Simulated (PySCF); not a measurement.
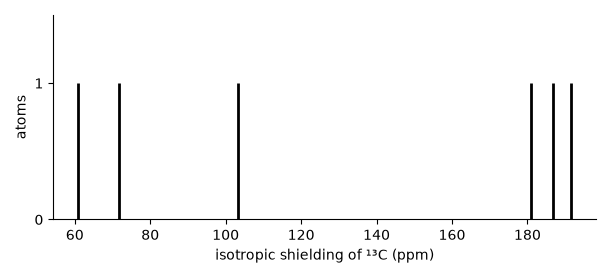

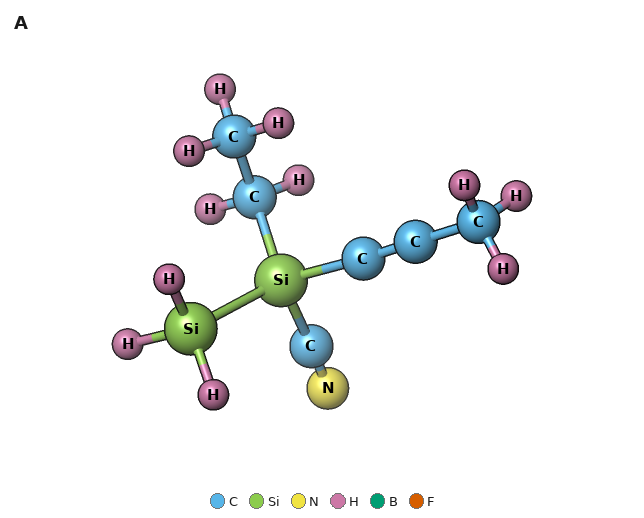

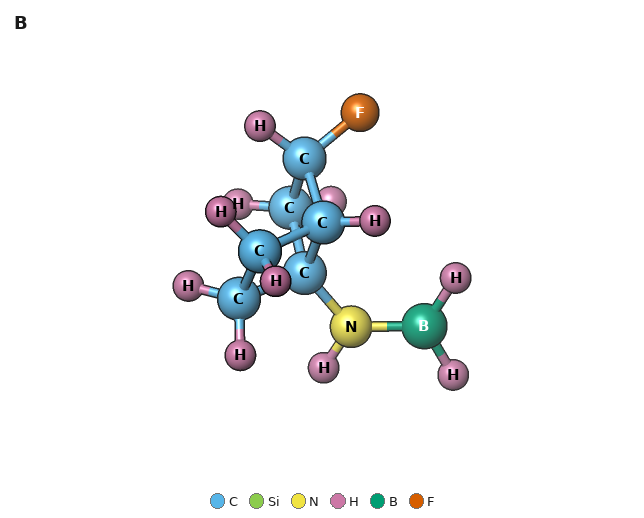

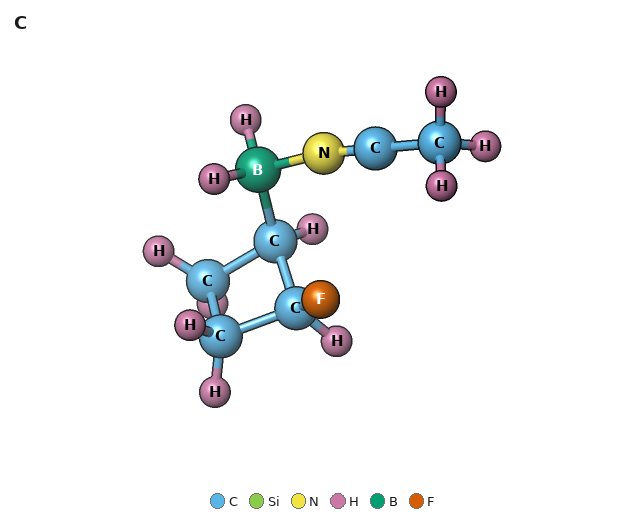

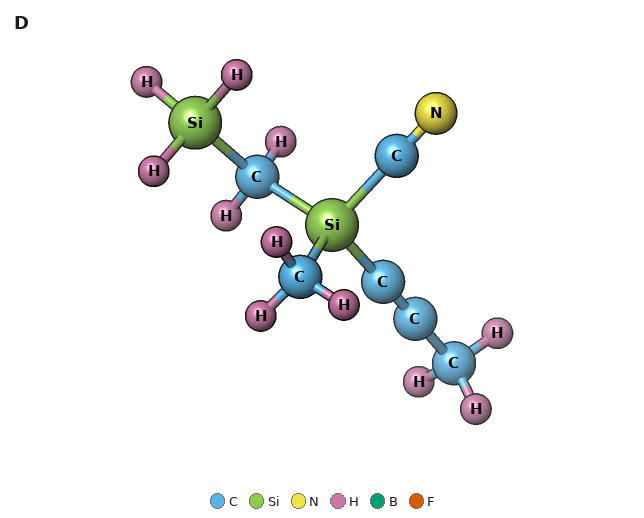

The sticks are computed shieldings of one of the molecules, for one fixed geometry (GFN2-xTB) with near-equal lines merged to their mean. Low shielding means a high chemical shift. Method: GIAO PBE0/pcSseg-1 NMR shielding, non-relativistic, gas phase (PySCF 2.14.0).

### Match the spectrum to a structure.

D, `CC#C[Si@@](C)(C#N)C[SiH3]`. Its 6 C atoms give lines at 60.8, 71.8, 103.4, 181.1, 186.8, 191.6 ppm.

The geometry is semi-empirical. Around B, Si such bond lengths and angles can be off by a tenth of an ångström or more and by several degrees, and values that hang on the shape move with them.

Cost: 4 timed runs behind this (PBE0/pcSseg-1 NMR shielding; inputs of 20 atoms) took 70 to 86 s of wall time each, on one thread of Arm Neoverse N1. The hosts were shared, so the times are rough.
